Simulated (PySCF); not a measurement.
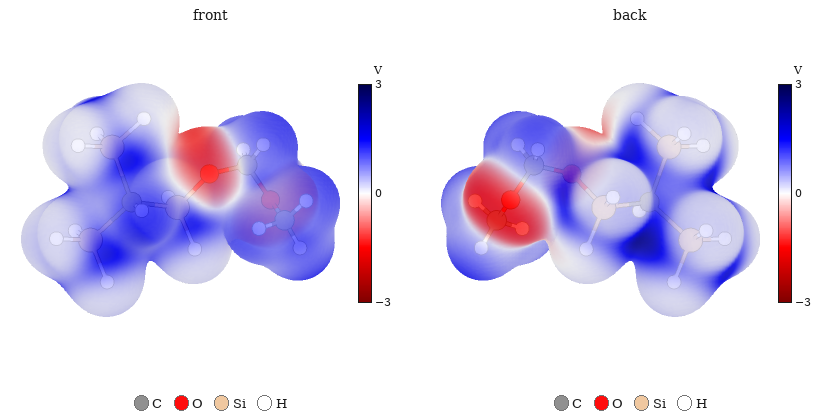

Figure 1: C3H14O2Si3 (SMILES COCO[SiH2]C([SiH3])[SiH3]). The electrostatic potential painted on the density surface at 0.004 e/bohr³, seen from the front and from behind; red is negative and blue positive.

Geometry: GFN2-xTB.

Computed with PySCF 2.14.0, PBE0/pcSseg-1, SCF density, gas phase, non-relativistic.

```xyz
22

C     3.4316   -0.1683    0.6647
O     3.0032    0.2611   -0.6126
C     2.0682    1.2826   -0.5683
O     0.8393    0.8852   -0.0827
Si    0.0351   -0.4318   -0.6194
C    -1.5707   -0.3423    0.3706
Si   -2.6627   -1.8314   -0.0521
Si   -2.4663    1.3245    0.1733
H     3.9787    0.6320    1.1762
H     2.5845   -0.4758    1.2834
H     4.0906   -1.0163    0.4956
H     2.4158    2.1114    0.0712
H     1.9683    1.6330   -1.6032
H     0.7839   -1.6641   -0.3474
H    -0.1675   -0.3350   -2.0688
H    -1.3082   -0.4309    1.4284
H    -1.9334   -3.0812    0.1825
H    -3.0655   -1.7850   -1.4572
H    -3.8587   -1.8324    0.7965
H    -2.8847    1.5041   -1.2210
H    -1.6284    2.4549    0.5781
H    -3.6633    1.3250    1.0259
```

Q: Describe the electrostatic potential map.

A: The most negative region (about −1.5 V, or −35 kcal/mol for a unit charge) lies over O2, the most positive (about +2.2 V, or +51 kcal/mol for a unit charge) over Si5 and Si7. O2 is a likely acceptor of a hydrogen bond.

The PBE0/pcSseg-1 NMR shielding run behind this (22 atoms in its input) took 1.8 min of wall time on one thread of Arm Neoverse N1, with a peak memory of 1.1 GiB. The host was shared, so the time is rough.
